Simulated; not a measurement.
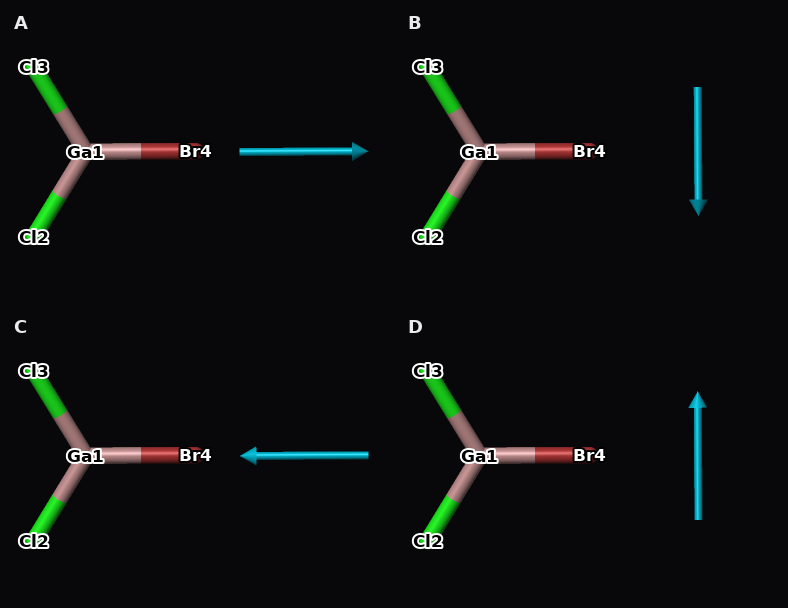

The same molecule four times, each with an arrow. Computed geometry: PBE0-D4/def2-TZVP optimisation. Properties computed with RKS PBE0-D4/def2-TZVP.

Which arrow points along the dipole moment, from the negative to the positive end?

A. The dipole moment is 0.33 D; it points from the side of Cl2, Cl3 to the side of Br4 (the outermost atoms at the two ends).

A run of the PBE0-D4/def2-TZVP vibrational analysis behind this (4 atoms in its input) took 13 s on 8 threads of Intel Xeon 6975P-C. The host was shared with other jobs. The program was a development build.
